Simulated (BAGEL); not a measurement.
# HF/3-21G (density fitting with cc-pvqz-jkfit) run of Si5H12 (SMILES [SiH3][Si]([SiH3])([SiH3])[SiH3])

What is the vertical ionisation energy of Si5H12 at HF/3-21G (density fitting with cc-pvqz-jkfit)? 

The results are computed with BAGEL 1.2.2.

1 further run of the same task is left out (set aside as unsound or not needed).

## Step 1: Starting point

The species is Si5H12 (17 atoms), meant as a singlet with charge 0. SMILES: `[SiH3][Si]([SiH3])([SiH3])[SiH3]`. The coordinates come from a PBE0-D4/def2-TZVP relaxation.

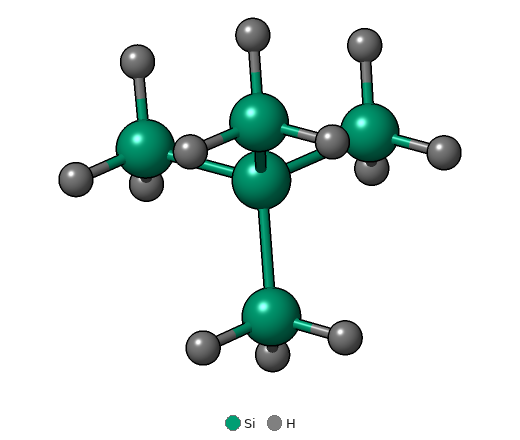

The structure, seen from a chosen angle (silicon teal, hydrogen grey).

## Step 2: The energy at HF/3-21G (density fitting with cc-pvqz-jkfit)

Input file input.json:

```json
{ "bagel" : [

{
  "title" : "molecule",
  "basis" : "3-21g",
  "df_basis" : "cc-pvqz-jkfit",
  "angstrom" : true,
  "geometry" : [
    { "atom" : "Si", "xyz" : [      -0.373100,       1.166600,      -1.986100 ] },
    { "atom" : "Si", "xyz" : [      -0.001900,      -0.001100,       0.002500 ] },
    { "atom" : "Si", "xyz" : [       2.215500,       0.293800,       0.674300 ] },
    { "atom" : "Si", "xyz" : [      -0.416100,      -2.274200,      -0.339800 ] },
    { "atom" : "Si", "xyz" : [      -1.431100,       0.812800,       1.661200 ] },
    { "atom" : "H", "xyz" : [      -0.119200,       2.618800,      -1.784800 ] },
    { "atom" : "H", "xyz" : [       0.535400,       0.667300,      -3.053500 ] },
    { "atom" : "H", "xyz" : [      -1.780200,       0.986300,      -2.434900 ] },
    { "atom" : "H", "xyz" : [       2.471100,      -0.440400,       1.942900 ] },
    { "atom" : "H", "xyz" : [       2.498300,       1.738000,       0.893800 ] },
    { "atom" : "H", "xyz" : [       3.142700,      -0.220400,      -0.369500 ] },
    { "atom" : "H", "xyz" : [      -0.165900,      -3.037900,       0.912300 ] },
    { "atom" : "H", "xyz" : [       0.474100,      -2.804800,      -1.407600 ] },
    { "atom" : "H", "xyz" : [      -1.830700,      -2.482700,      -0.751100 ] },
    { "atom" : "H", "xyz" : [      -2.850200,       0.623200,       1.256500 ] },
    { "atom" : "H", "xyz" : [      -1.199600,       0.090200,       2.941100 ] },
    { "atom" : "H", "xyz" : [      -1.188300,       2.264000,       1.882700 ] }
  ]
},

{ "title" : "hf" },

{ "title" : "print", "file" : "orbitals.molden", "orbitals" : true }

]}
```

Command:

```bash
$ BAGEL_NUM_THREADS=1 BAGEL input.json > input.out
```

The log of the run:

```text
* using 1 threads per process

  ===============================================================
  ===============================================================

  *** Geometry ***

  { "atom" : "Si", "xyz" : [     -0.705057,      2.204554,     -3.753185 ] },
  { "atom" : "Si", "xyz" : [     -0.003590,     -0.002079,      0.004724 ] },
  { "atom" : "Si", "xyz" : [      4.186688,      0.555202,      1.274242 ] },
  { "atom" : "Si", "xyz" : [     -0.786315,     -4.297615,     -0.642129 ] },
  { "atom" : "Si", "xyz" : [     -2.704387,      1.535969,      3.139213 ] },
  { "atom" : "H", "xyz" : [     -0.225255,      4.948815,     -3.372783 ] },
  { "atom" : "H", "xyz" : [      1.011759,      1.261014,     -5.770279 ] },
  { "atom" : "H", "xyz" : [     -3.364090,      1.863837,     -4.601294 ] },
  { "atom" : "H", "xyz" : [      4.669702,     -0.832235,      3.671549 ] },
  { "atom" : "H", "xyz" : [      4.721103,      3.284344,      1.689037 ] },
  { "atom" : "H", "xyz" : [      5.938842,     -0.416496,     -0.698254 ] },
  { "atom" : "H", "xyz" : [     -0.313506,     -5.740799,      1.723997 ] },
  { "atom" : "H", "xyz" : [      0.895919,     -5.300304,     -2.659978 ] },
  { "atom" : "H", "xyz" : [     -3.459522,     -4.691623,     -1.419373 ] },
  { "atom" : "H", "xyz" : [     -5.386097,      1.177677,      2.374441 ] },
  { "atom" : "H", "xyz" : [     -2.266915,      0.170453,      5.557874 ] },
  { "atom" : "H", "xyz" : [     -2.245562,      4.278340,      3.557787 ] },

  Number of auxiliary basis functions:     1352

  Since a DF basis is specified, we compute 2- and 3-index integrals:
    o Being stored without compression. Storage requirement is 0.086 GB

  Number of basis functions:       89
  Number of electrons      :       82

    * METHOD: MOLECULE                             1.79

  *** RHF ***

  === Nuclear Repulsion ===
   497.6853042395

      * DIIS with orbital gradients will be used.

  === RHF iteration (3-21g) ===
      0      -1443.86717382          0.00578949           0.46
      1      -1443.92266324          0.00163669           0.46
      2      -1443.92642153          0.00040310           0.47
      3      -1443.92673436          0.00004319           0.45
      4      -1443.92673907          0.00000866           0.46
      5      -1443.92673933          0.00000184           0.46
      6      -1443.92673934          0.00000043           0.46
      7      -1443.92673934          0.00000007           0.46
      8      -1443.92673934          0.00000001           0.45
    * SCF iteration converged.

    * Permanent dipole moment:
           (    0.000584,     0.001314,    -0.000328) a.u.

    * METHOD: HF                                   4.81

    * METHOD: PRINT                                0.01

  ===============================================================
```

Run time: 6.9 s. Hardware: 1 thread of Intel Xeon 6975P-C (Granite Rapids), shared host; peak memory 0.4 GiB.

## Step 3: The doublet cation

Edit input.json of step 2 so:

```diff
@@ -6,3 +6,3 @@
   "df_basis" : "cc-pvqz-jkfit",
-  "angstrom" : true,
+  "angstrom" : "true",
   "geometry" : [
@@ -28,5 +28,13 @@
 
-{ "title" : "hf" },
+{
+  "title" : "uhf",
+  "charge" : 1,
+  "nopen" : 1
+},
 
-{ "title" : "print", "file" : "orbitals.molden", "orbitals" : true }
+{
+  "title" : "print",
+  "file" : "orbitals.molden",
+  "orbitals" : "true"
+}
```

Command:

```bash
$ BAGEL_NUM_THREADS=1 BAGEL input.json > input.out
```

The log of the run:

```text
* using 1 threads per process

  ===============================================================
  ===============================================================

  *** Geometry ***

  { "atom" : "Si", "xyz" : [     -0.705057,      2.204554,     -3.753185 ] },
  { "atom" : "Si", "xyz" : [     -0.003590,     -0.002079,      0.004724 ] },
  { "atom" : "Si", "xyz" : [      4.186688,      0.555202,      1.274242 ] },
  { "atom" : "Si", "xyz" : [     -0.786315,     -4.297615,     -0.642129 ] },
  { "atom" : "Si", "xyz" : [     -2.704387,      1.535969,      3.139213 ] },
  { "atom" : "H", "xyz" : [     -0.225255,      4.948815,     -3.372783 ] },
  { "atom" : "H", "xyz" : [      1.011759,      1.261014,     -5.770279 ] },
  { "atom" : "H", "xyz" : [     -3.364090,      1.863837,     -4.601294 ] },
  { "atom" : "H", "xyz" : [      4.669702,     -0.832235,      3.671549 ] },
  { "atom" : "H", "xyz" : [      4.721103,      3.284344,      1.689037 ] },
  { "atom" : "H", "xyz" : [      5.938842,     -0.416496,     -0.698254 ] },
  { "atom" : "H", "xyz" : [     -0.313506,     -5.740799,      1.723997 ] },
  { "atom" : "H", "xyz" : [      0.895919,     -5.300304,     -2.659978 ] },
  { "atom" : "H", "xyz" : [     -3.459522,     -4.691623,     -1.419373 ] },
  { "atom" : "H", "xyz" : [     -5.386097,      1.177677,      2.374441 ] },
  { "atom" : "H", "xyz" : [     -2.266915,      0.170453,      5.557874 ] },
  { "atom" : "H", "xyz" : [     -2.245562,      4.278340,      3.557787 ] },

  Number of auxiliary basis functions:     1352

  Since a DF basis is specified, we compute 2- and 3-index integrals:
    o Being stored without compression. Storage requirement is 0.086 GB

  Number of basis functions:       89
  Number of electrons      :       82

    * METHOD: MOLECULE                             1.79

  *** Open-shell HF ***

  === Nuclear Repulsion ===
   497.6853042395

      * DIIS with orbital gradients will be used.

  === UHF iteration (3-21g) ===
      0      -1443.46278700          0.01489248           0.90
      1      -1443.56524014          0.00573608           0.93
      2      -1443.57601399          0.00175423           0.91
      3      -1443.57770038          0.00068390           0.91
      4      -1443.57815160          0.00027987           0.95
      5      -1443.57833133          0.00020191           0.94
      6      -1443.57845253          0.00018584           0.92
      7      -1443.57868510          0.00015822           0.90
      8      -1443.57916669          0.00015912           0.92
      9      -1443.57915722          0.00013389           0.91
     10      -1443.57923752          0.00012431           0.91
     11      -1443.57930289          0.00006804           0.91
     12      -1443.57931970          0.00001788           0.90
     13      -1443.57932219          0.00000830           0.91
     14      -1443.57932240          0.00000454           0.93
     15      -1443.57932257          0.00000163           0.91
     16      -1443.57932260          0.00000076           0.91
     17      -1443.57932261          0.00000037           0.90
     18      -1443.57932261          0.00000016           0.91
     19      -1443.57932261          0.00000011           0.92
     20      -1443.57932261          0.00000009           0.91
     21      -1443.57932261          0.00000007           0.92
     22      -1443.57932261          0.00000005           0.93
     23      -1443.57932261          0.00000004           0.91
     24      -1443.57932261          0.00000003           0.92
     25      -1443.57932261          0.00000003           0.92
     26      -1443.57932261          0.00000002           0.91
     27      -1443.57932261          0.00000002           0.92
     28      -1443.57932261          0.00000002           0.92
     29      -1443.57932261          0.00000002           0.92
     30      -1443.57932261          0.00000002           0.91
     31      -1443.57932261          0.00000001           0.94
     32      -1443.57932261          0.00000001           0.92
    * SCF iteration converged.

    * S^2 (UHF) is 0.7590

    * Permanent dipole moment:
           (   -0.779047,    -0.100514,    -0.238863) a.u.

    * METHOD: UHF                                 30.94

    * METHOD: PRINT                                0.01

  ===============================================================
```

It took 33 s on 1 thread of Intel Xeon 6975P-C (Granite Rapids), shared host; peak memory 0.4 GiB.

## Step 4: What came out

Level: HF/3-21G (density fitting with cc-pvqz-jkfit).

| quantity | value |
| --- | --- |
| singlet Si5H12: total energy | -1443.92674 Eh |
| singlet Si5H12: dipole moment | 0.00 D |
| singlet Si5H12: HOMO energy | -10.47 eV |
| singlet Si5H12: LUMO energy | 3.21 eV |
| singlet Si5H12: HOMO–LUMO gap | 13.68 eV |
| doublet cation: total energy | -1443.57932 Eh |
| doublet cation: ⟨S²⟩ | 0.759 |
| vertical ionisation energy (to the doublet cation) | 9.454 eV |

What this shows: The vertical ionisation energy comes to 9.45 eV (912 kJ/mol). −ε(HOMO) before ionisation, 10.47 eV, is 1.01 eV above this ionisation energy.
